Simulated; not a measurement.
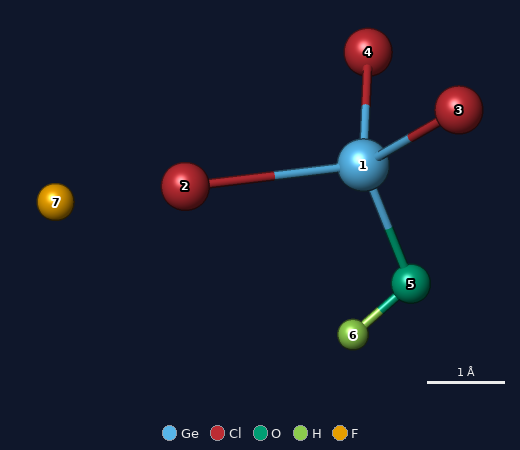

Fig. 1: The structure as given in the input (ball-and-stick view, seen at a tilt; atoms are numbered from 1 in the order of the input). Sticks mark near contacts. Bond lengths as drawn: Cl–Ge 2.22 to 2.47 Å, Ge–O 1.77 Å and H–O 1.01 Å.

**Run report: GeHCl$_{3}$OF, geometry relaxation**

GeHCl$_{3}$OF, multiplicity 2, computed with UKS PBE/def2-SVP.

The input holds or restrains some coordinates. It belongs to a series of runs on one base structure; here: pulled along the bonds that form and break, towards end B. Figures and captions count atoms from 1; the log counts them from 0 in places.

Input file:
```yaml
crystal:
  periodic: [false, false, false]
  atoms:
    - { symbol: Ge, position_ang: [0.0, 0.0, 0.0] }
    - { symbol: Cl, position_ang: [0.0, 0.0, 2.47] }
    - { symbol: Cl, position_ang: [2.0935, 0.0, -0.7393] }
    - { symbol: Cl, position_ang: [-1.0456, 1.8115, -0.7393] }
    - { symbol: O, position_ang: [-0.8337, -1.4443, -0.5894] }
    - { symbol: H, position_ang: [-1.2883, -1.91, 0.183] }
    - { symbol: F, position_ang: [0.0, 0.0, 4.27] }
magnetization:
  spin_polarized: true
  initial_magnetization: 1
basis:
  gaussian: { orbitals: def2-SVP }
hamiltonian:
  xc: pbe
relax:
  f_tol: 0.15
  max_steps: 25
  restrain:
    - { distance: [1, 6], at: 1.5, k: 30.0 }
    - { distance: [0, 1], at: 3.42, k: 30.0 }
```

Run as:
```bash
dft run input.yaml --threads 4 --pin off --max-ram 5120MiB --backend cpu --events-out ev --progress --plain --runs-dir out
```

The program's output:
```
The last accepted step is kept in [file] (removed where the run ends without a failure and the disk answers)
Engine: dft, aarch64-unknown-linux-gnu
Functional definition: PBE
  parameter kappa = 0.804
  parameter beta = 0.06672455060314922
  exchange = pbe_x(kappa = kappa, mu = beta*pi^2/3)
  correlation = pbe_c(beta = beta)
1285 factors; their error is unknown
mean field evaluation 1: about -98807.7783 eV, gradient 4.7e1 eV
mean field evaluation 2: about -98684.2756 eV, gradient 1.7e2 eV
mean field evaluation 4: about -98800.6332 eV, gradient 5.2e1 eV
mean field evaluation 8: about -98815.5660 eV, gradient 5.4e-1 eV
mean field evaluation 16: about -98815.4852 eV, gradient 2.5e-3 eV
mean field evaluation 32: about -98815.2699 eV, gradient 1.7e0 eV
mean field -98815.48522652 eV, -3631.4021025330 hartree, gradient 1.2e-5 eV, S^2 0.753775; 6 other end points of the search recorded, 0 dependent functions left out
the calculation of the forces begins
reference -98815.48525457 eV, -3631.4021035637 hartree; 51, 50 occupied and 68, 69 virtual orbitals, 1285 factors
relax step   1: F+E_penalty+E_count = -98815.48522652 eV  Δ(F+E_penalty+E_count) = +0.000e0 eV  max|allowed force component| = 1.928e0 eV/Å  E_restraint = 14.88750000 eV  max|allowed force component, restraints' pulls added| = 3.557e1 eV/Å  Δτ_max = 0.0000 Å  (140 SCF iters, accepted)
  distance Cl 1 - F 6 = 1.8000 Å
  distance Ge 0 - Cl 1 = 2.4700 Å
these checks for a lower state are left out or cut short: starts, cluster_reference, orbital_swaps, neighbouring_geometries, increment
1285 factors; their error is unknown
mean field -98815.00145177 eV, -3631.3843241388 hartree, gradient 8.9e-5 eV, S^2 0.751862; 0 other end points of the search recorded, 0 dependent functions left out
[... from here on the field's lines of each further geometry are left out, up to the last ...]
relax step   2: F+E_penalty+E_count = -98815.00145177 eV  Δ(F+E_penalty+E_count) = +4.838e-1 eV  max|allowed force component| = 2.873e0 eV/Å  E_restraint = 5.40627560 eV  max|allowed force component, restraints' pulls added| = 1.929e1 eV/Å  Δτ_max = 0.1949 Å  (35 SCF iters, accepted)
relax step   3: F+E_penalty+E_count = -98814.21677638 eV  Δ(F+E_penalty+E_count) = +7.847e-1 eV  max|allowed force component| = 5.751e0 eV/Å  E_restraint = 0.68515331 eV  max|allowed force component, restraints' pulls added| = 3.899e0 eV/Å  Δτ_max = 0.1915 Å  (34 SCF iters, accepted)
relax step   4: F+E_penalty+E_count = -98814.54406345 eV  Δ(F+E_penalty+E_count) = -3.273e-1 eV  max|allowed force component| = 3.688e0 eV/Å  E_restraint = 0.17706422 eV  max|allowed force component, restraints' pulls added| = 8.010e-1 eV/Å  Δτ_max = 0.1913 Å  (34 SCF iters, accepted)
relax step   5: F+E_penalty+E_count = -98814.75264614 eV  Δ(F+E_penalty+E_count) = -2.086e-1 eV  max|allowed force component| = 3.145e0 eV/Å  E_restraint = 0.14496911 eV  max|allowed force component, restraints' pulls added| = 2.871e-1 eV/Å  Δτ_max = 0.1943 Å  (35 SCF iters, accepted)
relax step   6: F+E_penalty+E_count = -98814.81991780 eV  Δ(F+E_penalty+E_count) = -6.727e-2 eV  max|allowed force component| = 2.246e0 eV/Å  E_restraint = 0.21633633 eV  max|allowed force component, restraints' pulls added| = 1.517e0 eV/Å  Δτ_max = 0.1916 Å  (34 SCF iters, rejected (line search))
relax step   7: F+E_penalty+E_count = -98814.77251959 eV  Δ(F+E_penalty+E_count) = -1.987e-2 eV  max|allowed force component| = 3.127e0 eV/Å  E_restraint = 0.14121679 eV  max|allowed force component, restraints' pulls added| = 2.604e-1 eV/Å  Δτ_max = 0.0958 Å  (35 SCF iters, accepted)
relax step   8: F+E_penalty+E_count = -98814.79231134 eV  Δ(F+E_penalty+E_count) = -1.979e-2 eV  max|allowed force component| = 3.063e0 eV/Å  E_restraint = 0.14301182 eV  max|allowed force component, restraints' pulls added| = 2.736e-1 eV/Å  Δτ_max = 0.1000 Å  (34 SCF iters, accepted)
relax step   9: F+E_penalty+E_count = -98814.82845232 eV  Δ(F+E_penalty+E_count) = -3.614e-2 eV  max|allowed force component| = 2.771e0 eV/Å  E_restraint = 0.16126800 eV  max|allowed force component, restraints' pulls added| = 5.076e-1 eV/Å  Δτ_max = 0.1454 Å  (36 SCF iters, accepted)
relax step  10: F+E_penalty+E_count = -98814.84834929 eV  Δ(F+E_penalty+E_count) = -1.990e-2 eV  max|allowed force component| = 2.603e0 eV/Å  E_restraint = 0.17034501 eV  max|allowed force component, restraints' pulls added| = 7.141e-1 eV/Å  Δτ_max = 0.1390 Å  (36 SCF iters, accepted)
relax step  11: F+E_penalty+E_count = -98814.80183279 eV  Δ(F+E_penalty+E_count) = +4.652e-2 eV  max|allowed force component| = 2.588e0 eV/Å  E_restraint = 0.17334439 eV  max|allowed force component, restraints' pulls added| = 2.107e0 eV/Å  Δτ_max = 0.1931 Å  (35 SCF iters, rejected (line search))
relax step  12: F+E_penalty+E_count = -98814.84120912 eV  Δ(F+E_penalty+E_count) = +7.140e-3 eV  max|allowed force component| = 2.828e0 eV/Å  E_restraint = 0.15068712 eV  max|allowed force component, restraints' pulls added| = 3.122e-1 eV/Å  Δτ_max = 0.0750 Å  (33 SCF iters, accepted)
the calculation of the forces begins
reference -98814.83412394 eV, -3631.3781749547 hartree; 51, 50 occupied and 68, 69 virtual orbitals, 1285 factors
relax step  13: F+E_penalty+E_count = -98814.83409392 eV  Δ(F+E_penalty+E_count) = +7.115e-3 eV  max|allowed force component| = 2.938e0 eV/Å  E_restraint = 0.13865008 eV  max|allowed force component, restraints' pulls added| = 1.265e-1 eV/Å  Δτ_max = 0.0413 Å  (33 SCF iters, accepted)
  distance Cl 1 - F 6 = 1.5959 Å
  distance Ge 0 - Cl 1 = 3.4127 Å
1285 factors; their error is unknown
mean field evaluation 128: about -98814.8341 eV, gradient 2.1e-5 eV
```

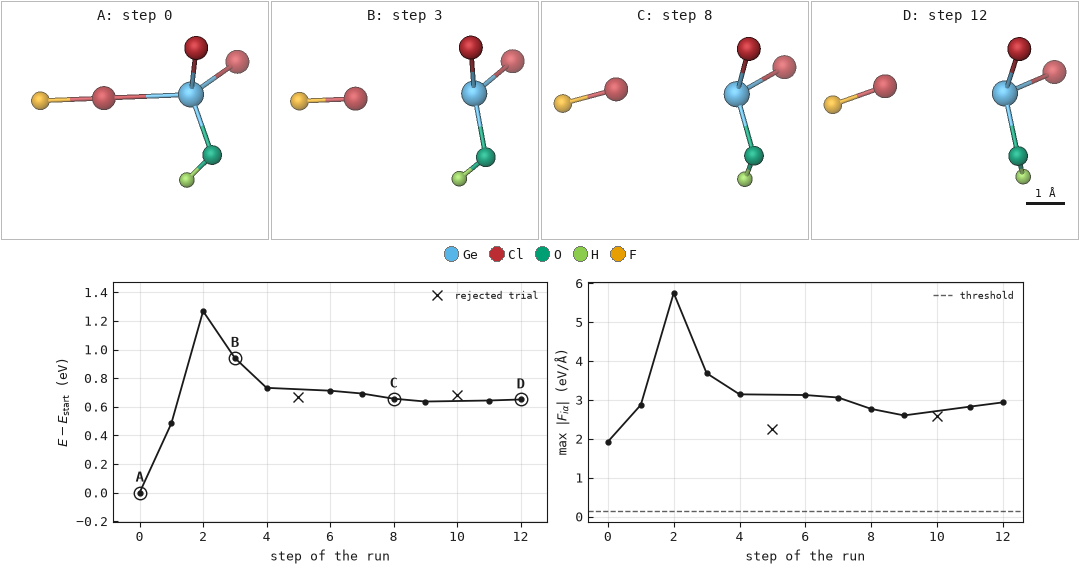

Fig. 2: Frames of the restrained relaxation (ball-and-stick view, seen at a tilt) above the curves, on which the letters mark them (the first geometry is step 0 here and step 1 in the log).

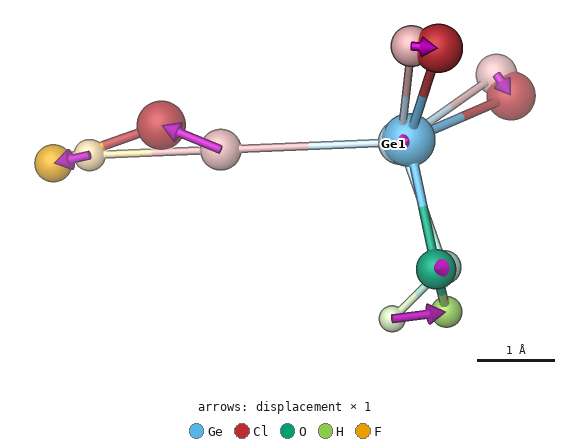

Fig. 3: Start (faint) and end (solid) with the displacements as pink arrows, at true length (ball-and-stick view, seen at a tilt). The two geometries are laid on each other by the best rigid fit. The atom that moves furthest after the best rigid fit is Cl2 (0.86 Å). Largest moves by element: Cl 0.86 Å, H 0.74 Å, F 0.52 Å, O 0.29 Å, Ge 0.18 Å. Among the contacts that change: Ge1–Cl2 2.470 → 3.413 Å, Cl2–F7 1.800 → 1.596 Å, Ge1–Cl3 2.220 → 2.179 Å, O5–H6 1.010 → 0.977 Å. Bonds break: Ge1–Cl2 (2.47 → 3.41 Å). Among the angles that change: Cl3–Ge1–O5 109.5° → 104.9°. Over 12 geometry steps the energy rises by 0.651 eV. Largest force component: 1.9 eV/Å at the start, 2.9 eV/Å at the end. The line search rejected the trial steps at points 5, 10 (counted from 0) and went back. (Atoms are counted from 1 in the order of the input.)

```
mean field -98814.83409392 eV, -3631.3781738514 hartree, gradient 2.1e-5 eV, S^2 0.751873; 1 other end points of the search recorded, 0 dependent functions left out
the calculation of the forces begins
reference -98814.83412394 eV, -3631.3781749547 hartree; 51, 50 occupied and 68, 69 virtual orbitals, 1285 factors
Total energy: -98814.83412394 eV, -3631.3781749547 hartree
Atom 0 at     0.095076    -0.034022    -0.142313 Å, force     0.015354     0.028433     0.266571 eV/Å
Atom 1 at     0.249880     0.234975     3.256248 Å, force     0.599412     0.513795    -2.937991 eV/Å
Atom 2 at     2.054197    -0.011322    -1.094914 Å, force     0.040962    -0.007655    -0.022576 eV/Å
Atom 3 at    -1.186690     1.571003    -0.930021 Å, force    -0.021783     0.010367    -0.008572 eV/Å
Atom 4 at    -0.611993    -1.627440    -0.574887 Å, force     0.104358     0.011434    -0.008960 eV/Å
Atom 5 at    -1.580015    -1.609179    -0.444109 Å, force    -0.126515    -0.021268     0.006901 eV/Å
Atom 6 at    -0.094554    -0.066816     4.784997 Å, force    -0.611789    -0.535106     2.704626 eV/Å
Dipole moment:    -0.285797    -0.074353    -0.047451 e Å
```

Trajectory as extended XYZ (Å, eV, eV/Å), 13 frames, from step=1 to step=13:
```
7
Properties=species:S:1:pos:R:3:forces:R:3 step=1 energy=-98815.48523
Ge    0.0000    0.0000    0.0000    0.5819   0.9321   0.1573
Cl    0.0000    0.0000    2.4700   -0.0060  -0.0125  -1.9282
Cl    2.0935    0.0000   -0.7393   -0.8516  -0.0032   0.2904
Cl   -1.0456    1.8115   -0.7393    0.3998  -0.6366   0.2915
O    -0.8337   -1.4443   -0.5894   -0.6507  -0.8129   1.0376
H    -1.2883   -1.9100    0.1830    0.5399   0.5463  -1.0135
F     0.0000    0.0000    4.2700   -0.0135  -0.0131   1.1650
7
Properties=species:S:1:pos:R:3:forces:R:3 step=2 energy=-98815.00145
Ge    0.0076    0.0136   -0.1943    0.2388   0.4058   1.7410
Cl    0.0000   -0.0001    2.6471    0.0146   0.0248  -2.8734
Cl    2.0957    0.0000   -0.7443    0.0097  -0.0271  -0.3406
Cl   -1.0469    1.8148   -0.7442   -0.0473   0.0997  -0.3335
O    -0.8461   -1.4674   -0.5985   -0.5827  -0.9501  -0.0224
H    -1.2838   -1.9031    0.1820    0.3890   0.4779  -0.5278
F    -0.0004   -0.0006    4.3073   -0.0222  -0.0311   2.3568
7
Properties=species:S:1:pos:R:3:forces:R:3 step=3 energy=-98814.21678
Ge    0.0093    0.0183   -0.3738   -0.0522  -0.0150   2.7188
Cl   -0.0023   -0.0041    2.8385    0.0134   0.0206  -5.7506
Cl    2.1115   -0.0027   -0.7753    0.5747  -0.0611  -0.7354
Cl   -1.0576    1.8309   -0.7747   -0.3476   0.5556  -0.7186
O    -0.8586   -1.4938   -0.6235   -0.3987  -0.8789  -0.8293
H    -1.2753   -1.8900    0.1744    0.2275   0.4009  -0.1122
F    -0.0010   -0.0014    4.3894   -0.0170  -0.0220   5.4273
7
Properties=species:S:1:pos:R:3:forces:R:3 step=4 energy=-98814.54406
Ge    0.0028    0.0127   -0.3742    0.1604   0.3160   1.8607
Cl    0.0029    0.0036    2.9884    0.0248   0.0366  -3.6877
Cl    2.1224   -0.0150   -0.8798   -0.0562  -0.0398  -0.4481
Cl   -1.0729    1.8442   -0.8752   -0.0146  -0.0118  -0.4331
O    -0.8604   -1.5040   -0.6963   -0.1940  -0.4858  -0.5864
H    -1.2683   -1.8845    0.1114    0.1058   0.2198  -0.0730
F    -0.0006    0.0002    4.5807   -0.0262  -0.0351   3.3675
7
Properties=species:S:1:pos:R:3:forces:R:3 step=5 energy=-98814.75265
Ge   -0.0056    0.0040   -0.2411    0.0496   0.0247   0.3319
Cl    0.0535    0.0802    3.1596    0.0895   0.1250  -3.1453
Cl    2.0617   -0.0327   -0.9727   -0.2199   0.0228  -0.0349
Cl   -1.0580    1.7949   -0.9596    0.1071  -0.1517  -0.0257
O    -0.8393   -1.4862   -0.8215   -0.0192  -0.0122   0.2538
H    -1.2950   -1.9217   -0.0642    0.0876   0.1220  -0.2668
F     0.0086    0.0187    4.7545   -0.0946  -0.1306   2.8871
7
Properties=species:S:1:pos:R:3:forces:R:3 step=6 energy=-98814.81992 accepted=F
Ge   -0.0139   -0.0158   -0.2075    0.1325   0.0371   0.1451
Cl    0.1572    0.2347    3.2053    0.2328   0.3522  -2.2457
Cl    2.0308   -0.0311   -0.9881   -0.1181   0.0181   0.0140
Cl   -1.0555    1.7585   -0.9707    0.0199  -0.0539   0.0143
O    -0.7995   -1.5081   -0.8413   -0.1780  -0.1191   0.4698
H    -1.3493   -1.9131   -0.1266    0.1676   0.1513  -0.3867
F    -0.0440   -0.0679    4.7839   -0.2566  -0.3857   1.9892
7
Properties=species:S:1:pos:R:3:forces:R:3 step=7 energy=-98814.77252
Ge    0.0068   -0.0072   -0.2202    0.0257   0.0081   0.3110
Cl    0.1006    0.1001    3.1850    0.2224   0.1666  -3.1271
Cl    2.0390   -0.0105   -1.0054   -0.0391   0.0003  -0.0496
Cl   -1.0551    1.7615   -0.9609    0.0055  -0.0420  -0.0153
O    -0.7766   -1.5177   -0.8080   -0.0817  -0.0658   0.2604
H    -1.3686   -1.8806   -0.1097    0.0986   0.1084  -0.2523
F    -0.0204    0.0116    4.7742   -0.2314  -0.1757   2.8729
7
Properties=species:S:1:pos:R:3:forces:R:3 step=8 energy=-98814.79231
Ge    0.0255   -0.0180   -0.2050    0.0679   0.0009   0.3055
Cl    0.1511    0.1201    3.2001    0.3629   0.2044  -3.0628
Cl    2.0383   -0.0004   -1.0301   -0.0010  -0.0067  -0.0487
Cl   -1.0763    1.7219   -0.9474   -0.0422   0.0299  -0.0204
O    -0.7242   -1.5468   -0.7830   -0.1512  -0.0921   0.2736
H    -1.4347   -1.8244   -0.1594    0.1394   0.0809  -0.2583
F    -0.0538    0.0047    4.7798   -0.3757  -0.2174   2.8111
7
Properties=species:S:1:pos:R:3:forces:R:3 step=9 energy=-98814.82845
Ge    0.0470   -0.0288   -0.1803    0.1661  -0.0297   0.1859
Cl    0.2076    0.1654    3.2241    0.4710   0.2920  -2.7707
Cl    2.0348    0.0040   -1.0706   -0.0133  -0.0049   0.0017
Cl   -1.1085    1.6754   -0.9385   -0.0647   0.0059  -0.0002
O    -0.6519   -1.5990   -0.7220   -0.5076   0.0338   0.4286
H    -1.5118   -1.7367   -0.2460    0.4368   0.0133  -0.3684
F    -0.0912   -0.0230    4.7882   -0.4882  -0.3104   2.5232
7
Properties=species:S:1:pos:R:3:forces:R:3 step=10 energy=-98814.84835
Ge    0.0534   -0.0388   -0.1563    0.1706  -0.0702   0.1663
Cl    0.2255    0.2451    3.2455    0.4384   0.4547  -2.6029
Cl    2.0366    0.0011   -1.0631   -0.0187  -0.0207   0.0222
Cl   -1.1353    1.6318   -0.9474   -0.0733  -0.0191  -0.0027
O    -0.6279   -1.6350   -0.6519    0.4295   0.2506  -0.0232
H    -1.5534   -1.6760   -0.3639   -0.4891  -0.1126   0.0774
F    -0.0731   -0.0711    4.7921   -0.4573  -0.4827   2.3630
7
Properties=species:S:1:pos:R:3:forces:R:3 step=11 energy=-98814.80183 accepted=F
Ge    0.1124   -0.0323   -0.1477    0.0258   0.1626   0.2793
Cl    0.1887    0.2574    3.2568    0.3397   0.4997  -2.5885
Cl    2.0870   -0.0363   -1.0757    0.0002   0.0445  -0.0211
Cl   -1.2383    1.5278   -0.9430    0.0949  -0.0567   0.0090
O    -0.5834   -1.6328   -0.5557   -2.1073   0.1318   0.1210
H    -1.6091   -1.5425   -0.4918    1.9862  -0.2622  -0.1426
F    -0.0314   -0.0841    4.8121   -0.3395  -0.5196   2.3428
7
Properties=species:S:1:pos:R:3:forces:R:3 step=12 energy=-98814.84121
Ge    0.0958   -0.0455   -0.1488   -0.0822   0.0805   0.2259
Cl    0.2179    0.2288    3.2525    0.4823   0.4703  -2.8284
Cl    2.0561    0.0061   -1.0861    0.0771  -0.0386  -0.0370
Cl   -1.1686    1.5737   -0.9440    0.0009  -0.0092   0.0325
O    -0.6258   -1.6253   -0.6136    0.2831   0.0324  -0.0011
H    -1.5771   -1.6170   -0.4037   -0.2700  -0.0424   0.0190
F    -0.0723   -0.0635    4.7987   -0.4911  -0.4930   2.5890
7
Properties=species:S:1:pos:R:3:forces:R:3 step=13 energy=-98814.83409
Ge    0.0951   -0.0340   -0.1423    0.0154   0.0284   0.2666
Cl    0.2499    0.2350    3.2562    0.5994   0.5138  -2.9380
Cl    2.0542   -0.0113   -1.0949    0.0410  -0.0077  -0.0226
Cl   -1.1867    1.5710   -0.9300   -0.0218   0.0104  -0.0086
O    -0.6120   -1.6274   -0.5749    0.1044   0.0114  -0.0090
H    -1.5800   -1.6092   -0.4441   -0.1265  -0.0213   0.0069
F    -0.0946   -0.0668    4.7850   -0.6118  -0.5351   2.7046
```

Results in brief:

- outcome: converged under the restraints of the input
- total energy: −98814.8341 eV
- mean-field energy: −98814.8341 eV
- ⟨S²⟩: 0.752
- largest force (length of the vector) at the end, held atoms and coordinates included: 3.042 eV/Å
- hardware: 4 threads of Arm Neoverse V2, 24 GiB of memory available, shared host
- wall time: 31 s (CPU time 1.9 min)
- peak memory: 0.23 GiB
